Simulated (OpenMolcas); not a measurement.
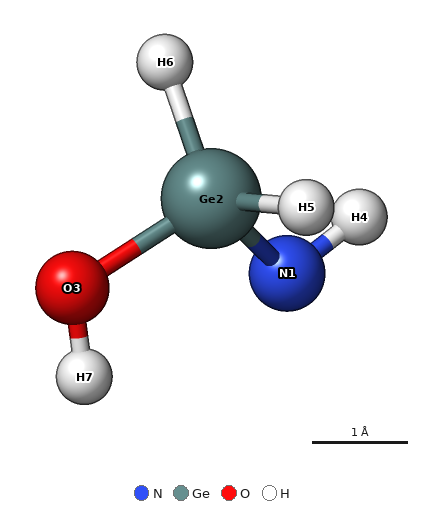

*The input geometry (ball-and-stick view, seen at a tilt; atoms are numbered from 1 in the order of the input). Sticks mark near contacts.*

Bond lengths as drawn: Ge–H 1.54 Å, Ge–N 1.86 Å, Ge–O 1.77 Å, H–N 1.03 Å and H–O 0.96 Å.

Run report: GeNH4O, single-point calculation (part 1 of 3)

The run: single-point calculation of GeNH4O, multiplicity 2. Method and program: HF/ANO-R0, ROHF, sfX2C (OpenMolcas 26.06).

The geometry comes from this level: PBE0-D4/def2-TZVP.

### The program's output
```
--- Start Module: gateway ---

                                              &GATEWAY

                       available to each process: 1.9 GB of memory, 1 thread

++    Symmetry information:
      ---------------------

                    Character Table for C1

                             E
                    a        1  x, y, xy, Rz, z, xz, Ry, yz, Rx, I
--

++    Basis set information:
      ----------------------

      Basis set label: N.ANO-R...2S1P.

      Electronic valence basis set:
      ------------------
      Associated Effective Charge   7.000000 au
      Associated Actual Charge      7.000000 au
      Nuclear Model: Finite nucleus - Gaussian distribution
        Gaussian exponent, Xi/bohr**(-2):  6.28656E+08

      Shell  nPrim  nBasis  Cartesian Spherical Contaminant
         s      13       2        X
         p       8       1        X

      Basis set label: GE.ANO-R...4S3P1D.

      Electronic valence basis set:
      ------------------
      Associated Effective Charge  32.000000 au
      Associated Actual Charge     32.000000 au
      Nuclear Model: Finite nucleus - Gaussian distribution
        Gaussian exponent, Xi/bohr**(-2):  2.52356E+08

      Shell  nPrim  nBasis  Cartesian Spherical Contaminant
         s      20       4        X
         p      15       3        X
         d       9       1                 X

      Basis set label: O.ANO-R...2S1P.

      Electronic valence basis set:
      ------------------
      Associated Effective Charge   8.000000 au
      Associated Actual Charge      8.000000 au
      Nuclear Model: Finite nucleus - Gaussian distribution
        Gaussian exponent, Xi/bohr**(-2):  5.86314E+08

      Shell  nPrim  nBasis  Cartesian Spherical Contaminant
         s      13       2        X
         p       8       1        X

      Basis set label: H.ANO-R...1S.

      Electronic valence basis set:
      ------------------
      Associated Effective Charge   1.000000 au
      Associated Actual Charge      1.000000 au
      Nuclear Model: Finite nucleus - Gaussian distribution
        Gaussian exponent, Xi/bohr**(-2):  2.12482E+09

      Shell  nPrim  nBasis  Cartesian Spherical Contaminant
         s       7       1        X
--

++    Molecular structure info:
      -------------------------

                    ************************************************
                    **** Cartesian Coordinates / bohr, angstrom ****
                    ************************************************

     Center  Label                x              y              z                     x              y              z
        1      N1              -2.229877      -1.189772      -1.330934             -1.180000      -0.629600      -0.704300
        2      GE2              0.173477       0.676333       0.429535              0.091800       0.357900       0.227300
        3      O3               2.812101      -1.338871       0.858314              1.488100      -0.708500       0.454200
        4      H4              -3.918725      -0.240562      -1.369485             -2.073700      -0.127300      -0.724700
        5      H5               0.885337       2.976886      -1.217362              0.468500       1.575300      -0.644200
        6      H6              -0.658192       1.432790       3.104631             -0.348300       0.758200       1.642900
        7      H7               3.051530      -2.445306      -0.560682              1.614800      -1.294000      -0.296700

                    ***************************************
                    *    InterNuclear Distances / bohr    *
                    ***************************************

               1 N1            2 GE2           3 O3            4 H4            5 H5            6 H6
    1 N1       0.000000
    2 GE2      3.515353        0.000000
    3 O3       5.498780        3.347721        0.000000
    4 H4       1.937703        4.563254        7.174496        0.000000
    5 H5       5.203699        2.917457        5.162035        5.783954        0.000000
    6 H6       5.387232        2.901731        4.977046        5.783502        4.842141        0.000000
    7 H7       5.482965        4.359856        1.815233        7.355237        5.875694        6.498937

               7 H7
    7 H7       0.000000

                    *******************************************
                    *    InterNuclear Distances / angstrom    *
                    *******************************************

               1 N1            2 GE2           3 O3            4 H4            5 H5            6 H6
    1 N1       0.000000
    2 GE2      1.860245        0.000000
    3 O3       2.909829        1.771538        0.000000
    4 H4       1.025388        2.414770        3.796580        0.000000
    5 H5       2.753679        1.543852        2.731631        3.060736        0.000000
    6 H6       2.850800        1.535530        2.633739        3.060498        2.562351        0.000000
    7 H7       2.901460        2.307136        0.960580        3.892224        3.109283        3.439089

               7 H7
    7 H7       0.000000

                    **************************************
                    *    Valence Bond Angles / degree    *
                    **************************************
                          Atom centers                 Phi
                      5 H5       2 GE2      6 H6       112.63
--

            Nuclear Potential Energy            203.94855753 au

--- Stop Module: gateway /rc=_RC_ALL_IS_WELL_ ---

--- Start Module: seward ---

                                              &SEWARD

                       available to each process: 1.9 GB of memory, 1 thread

               SEWARD will generate:
                  Multipole Moment integrals up to order  2
                  Kinetic Energy integrals
                  Nuclear Attraction integrals (finite nuclei - Gaussian type)
                  One-Electron Hamiltonian integrals
                  Velocity integrals
                  Relativistic X2C integrals
                  Orbital angular momentum around (  0.2402   0.1265   0.2483 )
                  Velocity quadrupole around (  0.2402   0.1265   0.2483 )
                  Atomic mean-field integrals
                  Two-Electron Repulsion integrals

                   Integrals are discarded if absolute value <: 1.00E-14
                   Integral cutoff threshold is set to       <: 1.00E-16

            Nuclear Potential Energy            203.94855753 au

      Basis set specifications :
      Symmetry species         a
      Basis functions           32

--- Stop Module: seward /rc=_RC_ALL_IS_WELL_ ---
--- Module seward spent 4 seconds ---

--- Start Module: scf ---

                                                &SCF

                       available to each process: 1.9 GB of memory, 1 thread

++    Input section:
      --------------

      Header of the integral files:

      Cartesian coordinates in angstrom:
      -----------------------------------------------------
      No.  Label        X            Y            Z
      -----------------------------------------------------
       1   N1        -1.18000000  -0.62960000  -0.70430000
       2   GE2        0.09180000   0.35790000   0.22730000
       3   O3         1.48810000  -0.70850000   0.45420000
       4   H4        -2.07370000  -0.12730000  -0.72470000
       5   H5         0.46850000   1.57530000  -0.64420000
       6   H6        -0.34830000   0.75820000   1.64290000
       7   H7         1.61480000  -1.29400000  -0.29670000
      -----------------------------------------------------
      Nuclear repulsion energy =  203.94855753
--

++    Orbital specifications:
      -----------------------

      Symmetry species               1
                                     a
      Frozen orbitals                0
      Occupied orbitals alpha       26
      Occupied orbitals beta        25
      Secondary orbitals alpha       6
      Secondary orbitals beta        7
      Deleted orbitals               0
      Total number of orbitals      32
      Number of basis functions     32
--

      Molecular charge                           0.000

++    Optimization specifications:
      ----------------------------

      SCF Algorithm: Conventional USCF
      D(i)-D(i-1) density differences are used
      Number of density matrices in core                 5
      Maximum number of NDDO SCF iterations            400
      Maximum number of HF SCF iterations              400
      Threshold for SCF energy change             1.00E-09
      Threshold for density matrix                1.00E-04
      Threshold for Fock matrix                   1.50E-04
      Threshold for linear dependence             1.00E-09
      Threshold at which DIIS is turned on        1.50E-01
      Maximum depth in the DIIS procedure                5
      Maximum depth in the BFGS Hessian update          30
      Threshold at which QNR/C2DIIS is turned on  7.50E-02
      Threshold for Norm(delta) (QNR/C2DIIS)      1.00E-03
      All orbitals punched on: UHFORB
--

      Input vectors read from INPORB
      Orbital file label: *Guess orbitals

++ Convergence information
                               UHF SCF        iterations: Energy and convergence statistics

Iter     Tot. SCF        One-elec.       Two-elec.     Energy      Max Dij or  Max Fij      DNorm      TNorm      AccCon     Time
         Energy          Energy          Energy        Change      Delta Norm                                                in Sec.

 The total and one-electron energies are shifted by a value of      2000. a.u.

   1  -227.092320355 -1507.148408789  1076.107530901   0.00E+00    8.25E-01*   2.29E-01*    9.87E+00   2.59E+02   None         0.
   2  -226.309475145 -1504.876852929  1074.618820250   7.83E-01*   3.64E-01*   2.16E-01*    1.01E+01   2.61E+02   EDIIS        0.
   3  -228.119970240 -1505.507351993  1073.438824220  -1.81E+00*   2.59E-01*   8.34E-02*    3.15E+00   2.60E+02   EDIIS        0.
   4  -228.181441593 -1506.074669672  1073.944670545  -6.15E-02*   7.04E-02*   3.12E-02*    1.14E+00   2.60E+02   EDIIS        0.
   5  -228.192396191 -1505.766987556  1073.626033831  -1.10E-02*   4.38E-02*   1.18E-02*    5.45E-01   2.60E+02   c2DIIS       0.
   6  -228.194717341 -1505.904637679  1073.761362804  -2.32E-03*   4.90E-02*   4.76E-03*    2.21E-01   2.60E+02   QNRc2DIIS    0.
   7  -228.195240170 -1505.859719718  1073.715922015  -5.23E-04*   4.25E-02*   3.44E-03*    1.09E-01   2.60E+02   QNRc2DIIS    0.
   8  -228.195499582 -1505.874957105  1073.730899990  -2.59E-04*   3.35E-02*   1.76E-03*    9.31E-02   2.60E+02   QNRc2DIIS    0.
   9  -228.195602067 -1505.886564834  1073.742405233  -1.02E-04*   3.15E-02*   9.83E-04*    7.01E-02   2.60E+02   QNRc2DIIS    0.
  10  -228.195653349 -1505.886343460  1073.742132577  -5.13E-05*   7.24E-03*   6.10E-04*    6.42E-02   2.60E+02   QNRc2DIIS    0.
  11  -228.195658830 -1505.885462295  1073.741245932  -5.48E-06*   1.21E-02*   5.18E-04*    1.36E-02   2.60E+02   QNRc2DIIS    0.
  12  -228.195665507 -1505.883216529  1073.738993489  -6.68E-06*   5.39E-03*   3.46E-04*    2.06E-02   2.60E+02   QNRc2DIIS    0.
  13  -228.195667776 -1505.883078143  1073.738852834  -2.27E-06*   1.27E-02*   2.88E-04*    8.21E-03   2.60E+02   QNRc2DIIS    0.
  14  -228.195671589 -1505.886294924  1073.742065801  -3.81E-06*   3.37E-03*   1.40E-04     2.03E-02   2.60E+02   QNRc2DIIS    0.
  15  -228.195672209 -1505.885530469  1073.741300726  -6.20E-07*   1.59E-03*   7.80E-05     5.86E-03   2.60E+02   QNRc2DIIS    0.
  16  -228.195672384 -1505.885068023  1073.740838105  -1.75E-07*   3.50E-04    1.91E-05     3.10E-03   2.60E+02   QNRc2DIIS    0.
  17  -228.195672399 -1505.884925630  1073.740695697  -1.53E-08*   2.80E-04    1.12E-05     7.04E-04   2.60E+02   QNRc2DIIS    0.
  18  -228.195672405 -1505.884886527  1073.740656588  -5.94E-09*   8.62E-05    3.78E-06     5.81E-04   2.60E+02   QNRc2DIIS    0.
  19  -228.195672406 -1505.884896008  1073.740666068  -6.32E-10    2.69E-05    1.51E-06     1.80E-04   2.60E+02   QNRc2DIIS    0.

       Convergence after  19 Iterations
--

 *****************************************************************************************************************************
 *                                             SCF/KS-DFT Program, Final results                                             *
 *                                                       Final Results                                                       *
 *****************************************************************************************************************************

::    Total SCF energy                              -2228.1956724060
      One-electron energy                           -3505.8848960081
      Two-electron energy                            1073.7406660683
      Nuclear repulsion energy                        203.9485575338
      Kinetic energy (interpolated)                  2354.7223254880
      Virial theorem                                    0.9462668478
      Total spin, S(S+1)                                0.7685725373
      Total spin, S                                     0.5092435471
      Max non-diagonal density matrix element           0.0000088025
      Max non-diagonal Fock matrix element              0.0000014444

      No orbitals printed

++    Static properties:
      ------------------

      LoProp Charges per center

                   N1       GE2      O3       H4       H5       H6       H7
      Nuclear      7.0000  32.0000   8.0000   1.0000   1.0000   1.0000   1.0000
      Electronic  -7.3155 -31.5589  -8.4177  -0.7816  -1.1217  -1.0878  -0.7169

      Total       -0.3155   0.4411  -0.4177   0.2184  -0.1217  -0.0878   0.2831
--

      No orbitals printed

++    Molecular charges:
      ------------------

      Mulliken charges per centre
      ---------------------------
```

The OpenMolcas run behind this (7 atoms in its input) took 7.2 s on one thread of Intel Xeon Platinum 8259CL (Skylake/Cascade Lake). The command was `pymolcas step1.input > step1.log`. The host was shared with other jobs.
